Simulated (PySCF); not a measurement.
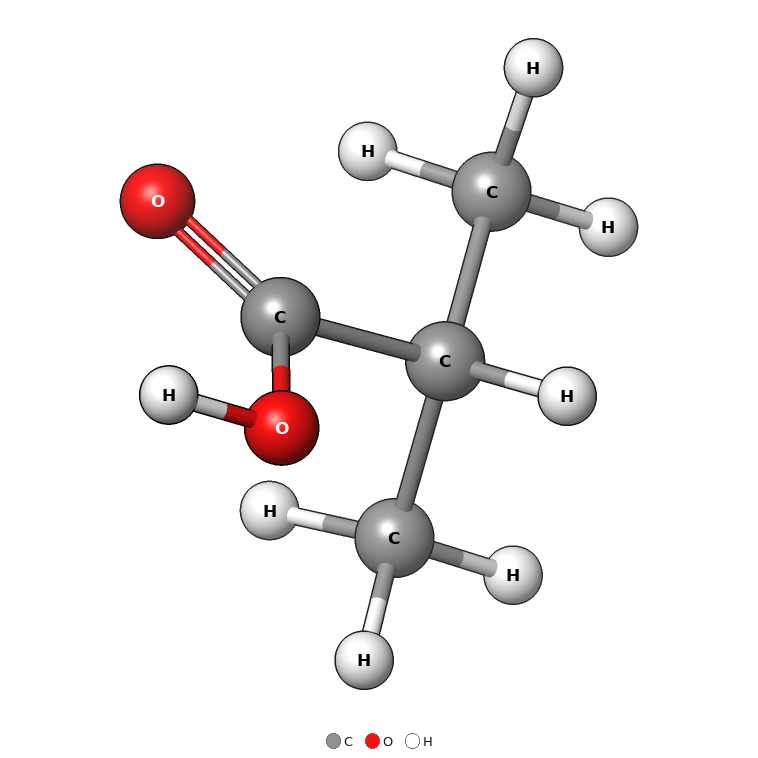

Computed geometry: PBE0-D3(BJ)/def2-TZVP optimisation. No frequency run is at hand to confirm it as a minimum. Method: ωB97X-D/aug-cc-pVTZ, gas phase (PySCF 2.14.0). Excitations: vertical, linear response.

Predict the main results.

The species is C4H8O2 (`CC(C)C(=O)O`).
- dipole moment: 1.74 D
- HOMO energy (Kohn–Sham orbital): −9.94 eV
- LUMO energy (Kohn–Sham orbital): 0.81 eV
- HOMO–LUMO gap: 10.74 eV
- mean static polarisability: 57.3 bohr³
- lowest vertical singlet excitation: 5.93 eV
- its oscillator strength: 0.001
- brightest of the 10 lowest singlets: 8.63 eV
- its oscillator strength: 0.09

Timing: the TDDFT wB97X-D/aug-cc-pVTZ run behind this (14 atoms in its input) took 2.2 min on 2 threads of Intel Xeon Platinum 8581C, with a peak memory of 3 GiB. The host was shared with other jobs, which can slow a run.
